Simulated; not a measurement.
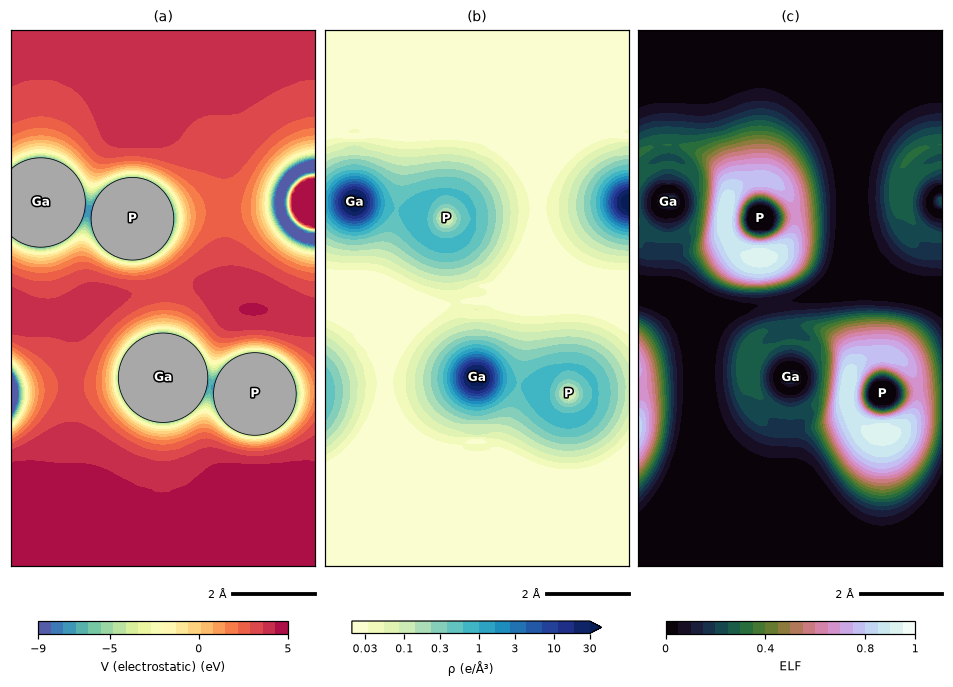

Figure. GaP (slab). (a) electrostatic potential (local pseudopotential plus Hartree) felt by an electron; (b) valence charge density (pseudo); (c) ELF on the (110) plane of the calculation cell, a cut from vacuum to vacuum. Grey discs cover the atomic cores in the potential map.

A point of a scan over the structure, not its minimum; PAW files of the earlier set (soft_1).

Method: DFT PBE+D3(BJ), scalar-relativistic, plane waves, PAW.

The density is the valence pseudo-density of a PAW calculation; it isn't the true density close to the nuclei.

Input file:

```
crystal:
  lattice:
    - [3.881207903, 0.0, 0.0]
    - [-1.9406039515, 3.3612246414, 0.0]
    - [0.0, 0.0, 18.2936108563]
  atoms:
    - { symbol: Ga, position: [0.3333333333, 0.6666666667, 0.2676784516] }
    - { symbol: P, position: [0.6666666667, 0.3333333333, 0.2459875218] }
    - { symbol: Ga, position: [0.8888888889, 0.1111111111, 0.5014652891] }
    - { symbol: P, position: [1.2222222222, -0.2222222222, 0.4797743593] }
basis:
  ecutwfc: 420
kpoints:
  mp_grid: { grid: [9, 9, 1] }
hamiltonian:
  xc: pbe
  pseudopotentials: { kind: paw, paw: { folder: soft_1 } }
  dispersion: d3bj
scf:
  occupations: { method: gaussian, width: 0.05 }
output:
  forces: true
  eigenvalues: true
  write_density: true
  write_potential: true
  elf: true
  volumetric_format: npy
efield:
  axis: 3
  dipole_correction: true
  ramp_width: 0.04
```

Command:

```sh
dft run input.yaml --threads 1 --pin off --max-ram 3072MiB --backend cpu --events-out ev --progress --plain --runs-dir out
```

What does the map show?

- The section cuts through Ga and P sites.
- Ga–P (2.28 Å): ρ is about 0.62 e/Å³ halfway; the ELF peaks at about 0.90 in the valence shell of P, 0.9 Å from its nucleus, and is about 0.75 at the midpoint.
- The density dies away to nearly zero in the vacuum.
- The ELF also peaks beside P, away from the bonds: lone-pair regions.

Does the calculation give a band gap?

It is gapped, with a Kohn–Sham gap of 0.86 eV on the k-point mesh (the band edges may lie off the mesh, which would make the gap smaller).

Time and hardware: the PBE+D3(BJ) single point behind this (4 atoms in its input) needed 32 s (wall time) on one thread of Arm Neoverse N1, with a peak memory of 0.42 GiB. The host was shared, and the program was a development build.
